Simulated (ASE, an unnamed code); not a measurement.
## Twisted Zr2CO2 MXene bilayer, 21.79° (70 atoms): a reference run and its variants

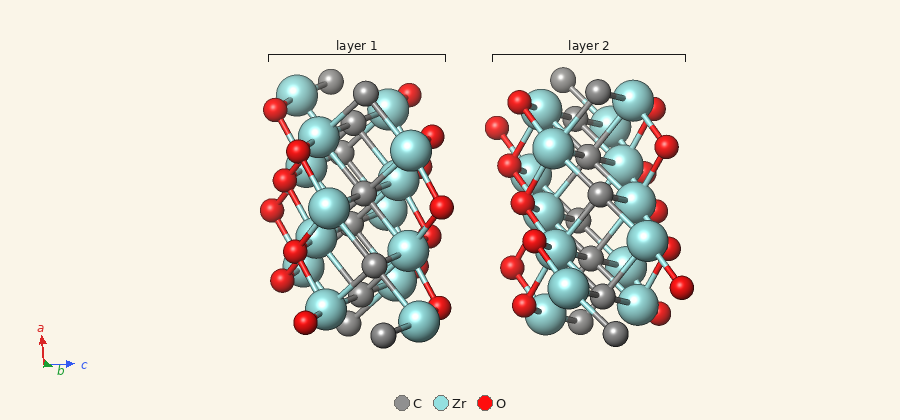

The cell (carbon grey, zirconium light teal, oxygen red). Some periodic images of atoms are drawn too.

The cell holds 70 atoms: 14 C, 28 Zr and 28 O. Its edges and angles: a = 8.757 Å, b = 8.757 Å, c = 28.110 Å, α = 90.0°, β = 90.0°, γ = 120.0°. It derives from Zr2CO2 (Zr2CO2 MXene). Zr2CO2 MXene (a = 3.31 Å) under Zr2CO2 MXene (a = 3.31 Å), bilayer, commensurate cell of 7 unit cells a layer, twist 21.79 deg; facing planes 2.91 Å apart; 16 Å of vacuum; layers as built, displaced by a Gaussian of 0.01 Å. Regions: layer 1, 35 atoms (7 C, 14 Zr and 14 O); layer 2, 35 atoms (7 C, 14 Zr and 14 O). Vacuum lies along c.

Geometry: as built.

Reference run: Kohn-Sham DFT, PBE+D4, PAW (set soft_2), plane waves (unnamed code), cutoff 420 eV, Γ point, fixed occupations.

```
r.m.s. force component                           : 0.246 eV/Å
gap (highest filled to lowest empty level) : 1.52 eV
SCF cycles                                       : 11
time                                             : 14 s on 4 threads of Intel Xeon Platinum 8559C (Emerald Rapids), shared host
```

Q: Estimate how much each variant changes the results, and its time and memory.
- accuracy high
- dispersion D3(BJ)
- isolated slab (cell lengthened by the program)
- functional r2SCAN+D4 (500 eV)
- scf.eigensolver.kind = "davidson"

Differences are against the plane-wave reference (Kohn-Sham DFT, PBE+D4, PAW (set soft_2), plane waves), whose r.m.s. force component is 0.246 eV/Å. Energies are set beside the reference only for runs with its functional, potentials and electron count. Times are for 4 threads of Intel Xeon Platinum 8559C (Emerald Rapids), shared host. The reference's time includes grids, which some other runs skip.

| run | Δ force, r.m.s. (meV/Å) | share of r.m.s. force (%) | Δ energy (meV/atom) | Δ gap (eV) | cycles | time | host memory (GiB) |
| --- | --- | --- | --- | --- | --- | --- | --- |
| reference | - | - | - | - | 11 | 14 s | 2.2 |
| accuracy high | 0.001 | 3.0e-4 | 0 | 0 | 11 | 13 s | 2.5 |
| dispersion D3(BJ) | 25.0 | 10.2 | - | 0 | 11 | 13 s | 2.2 |
| isolated slab (cell lengthened by the program) | 2.73 | 1.11 | 0.148 | -0.0192 | 12 | 29 s | 3.5 |
| functional r2SCAN+D4 (500 eV) | 115 | 46.9 | - | 0.298 | 10 | 34 s | 5.0 |
| scf.eigensolver.kind = "davidson" | 0.013 | 0.0051 | 0 | 0 | 12 | 23 s | 2.3 |

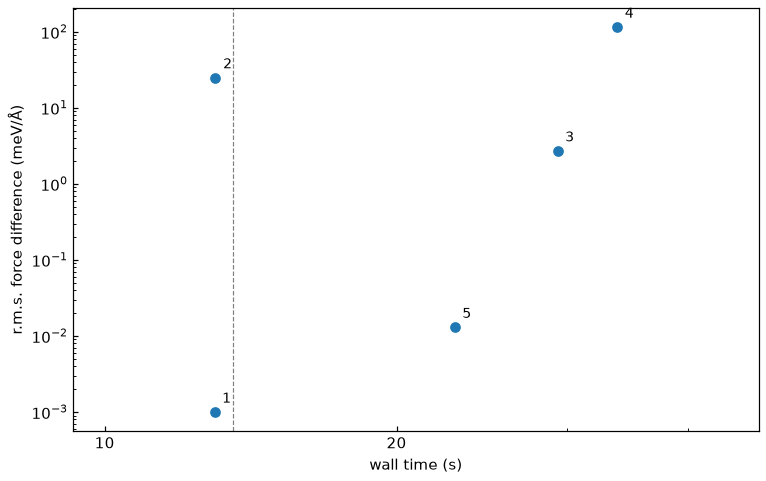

Force difference from the reference against wall time; the dashed line marks the reference's time. Points: 1 accuracy high; 2 dispersion D3(BJ); 3 isolated slab (cell lengthened by the program); 4 functional r2SCAN+D4 (500 eV); 5 scf.eigensolver.kind = "davidson".

Accuracy high had no effect here: forces stay within 0.002 meV/Å and the energy within 0.002 meV/atom. Among the changes of functional, dispersion, potentials or spin set against this reference, functional r2SCAN+D4 (500 eV) moves the forces most, by 115 meV/Å r.m.s. (47 %). The setting scf.eigensolver.kind = "davidson" changes forces by 0.013 meV/Å r.m.s. 

[Logs are printed without paths, hosts, clocks, repeated set-up lines and the standing remarks that a program may print on its own settings, such as how far it seeks lower states.]

[Hosts, paths, dates, database ids (printed as entryN), source tags and the programs' standing remarks are cut or masked in the printed files.]
